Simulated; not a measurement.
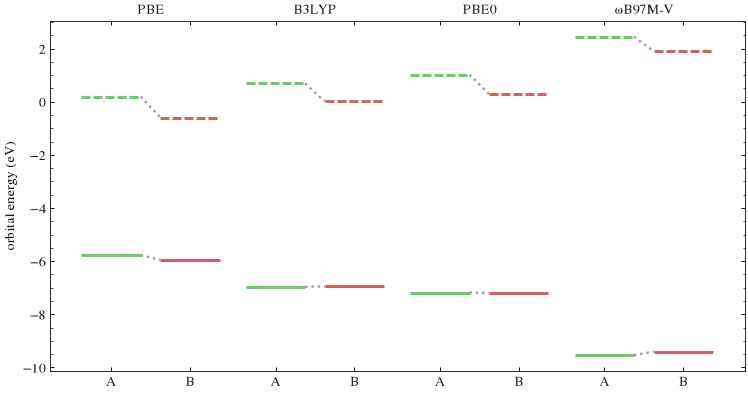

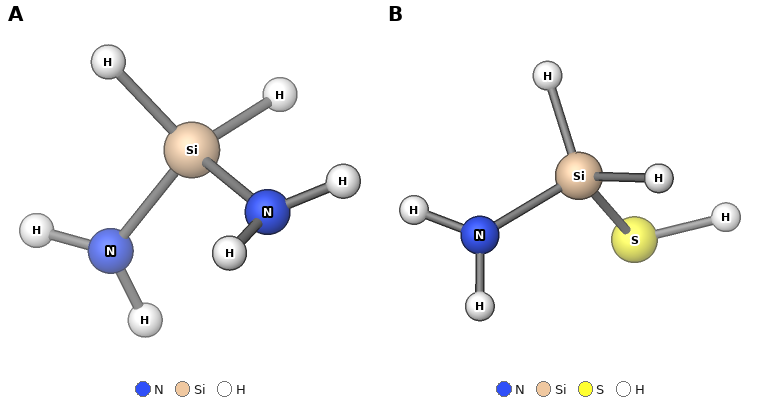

One change: A, SiN₂H₆ (SMILES N[SiH2]N), becomes B, SiNH₅S (SMILES N[SiH2]S). NH₂ on Si is replaced by SH. HOMO (solid) and LUMO (dashed) computed in def2-TZVPP at PBE0-D4/def2-TZVP geometries, both minima by their frequencies, gas phase. Empty levels above zero depend strongly on the basis.

**What does the change do to HOMO and LUMO?**

PBE: the HOMO falls by 0.16 eV, the LUMO falls by 0.79 eV, and the separation goes from 5.97 to 5.34 eV. B3LYP: the HOMO hardly moves, the LUMO falls by 0.68 eV, and the separation goes from 7.65 to 6.96 eV. PBE0: the HOMO hardly moves, the LUMO falls by 0.74 eV, and the separation goes from 8.20 to 7.47 eV. ωB97M-V: the HOMO rises by 0.14 eV, the LUMO falls by 0.55 eV, and the separation goes from 11.99 to 11.31 eV.

**Do the functionals agree on the effect?**

Not on every direction; the HOMO shift lies between −0.16 and 0.14 eV and the LUMO shift between −0.79 and −0.55 eV, while the separations themselves differ by up to 6.0 eV between functionals.
